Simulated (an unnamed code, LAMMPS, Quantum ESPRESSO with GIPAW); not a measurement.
# From 11B NMR to local structure in P6B6O24

The model is a borophosphate glass of 36 atoms, P6B6O24, relaxed by DFT. Its 11B parameters were calculated by GIPAW (PBE, shifts against BF3·OEt2), field gradients by PAW.

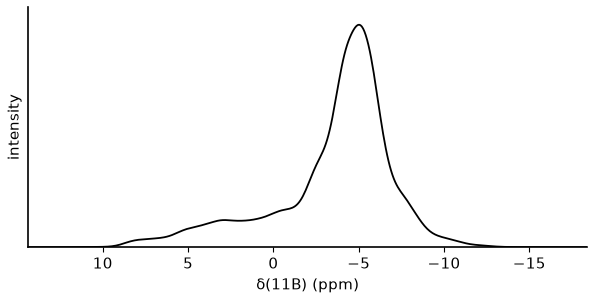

Simulated spectrum: 11B fast MAS, 9.4 T (128.4 MHz), central transition to second order, lines broadened by 1.2 ppm; rigid lattice, with dipolar and J couplings and satellite transitions left out. Well-separated maxima, weaker and overlapping ones left out (ppm: height): -5.0: 1.00.

```tsv
line	δ_iso (ppm)	span on the shift scale (ppm)	|C_Q| (MHz)	η_Q
1	9.6	48.5	2.39	0.46
2	5.8	51.9	1.97	0.73
3	-2.0	18.7	0.92	0.91
4	-3.2	38.9	1.43	0.29
5	-3.8	10.8	0.77	0.14
6	-4.8	15.7	0.71	0.83
```

Which structural unit stands behind each line?

In the model: B[3]: lines 1, 2; B[4]: lines 3, 4, 5, 6. The classes stand apart in shift or in quadrupolar coupling.

```tsv
atom	surroundings	further	mean bond (Å)	bridge angle (°)	δ_iso (ppm)
B10	B[3]	next 1 B, 2 P	1.383	134	9.6
B9	B[3]	next 1 B, 2 P	1.381	142	5.8
B7	B[4]	next 2 B, 2 P	1.490	136	-2.0
B12	B[4]	next 1 B, 3 P	1.480	133	-3.2
B8	B[4]	next 4 P	1.480	137	-3.8
B11	B[4]	next 1 B, 3 P	1.478	143	-4.8
```

Higher coordination shields B: the mean shift drops by 11 ppm for each further neighbour. Planar BO3 has the far larger coupling (P_Q 2.3 against 1.0 MHz), which broadens its line and pulls it towards the narrow BO4 line, the more so the weaker the magnet. A cell this small, quenched at 20 K/ps, samples local units but gives no reliable shares of them. Strain and the lack of motion tend to raise the couplings of tetrahedral and modifier sites above measured ones. The response used a single k-point, (¼, ¼, ¼). In tests on three oxide cells of about 25 atoms that left errors of 1 to 3.5 ppm on Si and Al, under 1 ppm on B, Li and H and 5 to 12 ppm on O (r.m.s., against a shifted 2×2×2 mesh); other nuclei were not tested. Spans missed by up to 10 ppm on Si and Al and by tens of ppm on O, so none are given for anions. The reference line of 11B has a scatter of 0.19 ppm.

Wall times in the study that this comes from, which may hold more runs than are used here (PBE, BPO4, 36 atoms), on shared hosts:

| program | run | k-mesh | cutoff | hardware | wall time |
| --- | --- | --- | --- | --- | --- |
| unnamed code | SCF and fields at the nuclei | 2×2×2 | 420 eV | 4 threads of Arm Neoverse V1 | 15 s |

Each time is that of one step. Some steps read the files of earlier runs, which need not all be listed here.

[Logs are printed without paths, hosts, clocks, repeated set-up lines and the standing remarks that a program may print on its own settings, such as how far it seeks lower states.]

[Hosts, paths, dates, database ids (printed as entryN), source tags and the programs' standing remarks are cut or masked in the printed files.]

[Where a shifted k mesh is named, it is that of the shielding runs; field gradients and relaxations by the unnamed code can have run on the unshifted mesh.]

[This study's Quantum ESPRESSO runs used a patched development version (8.0dev).]
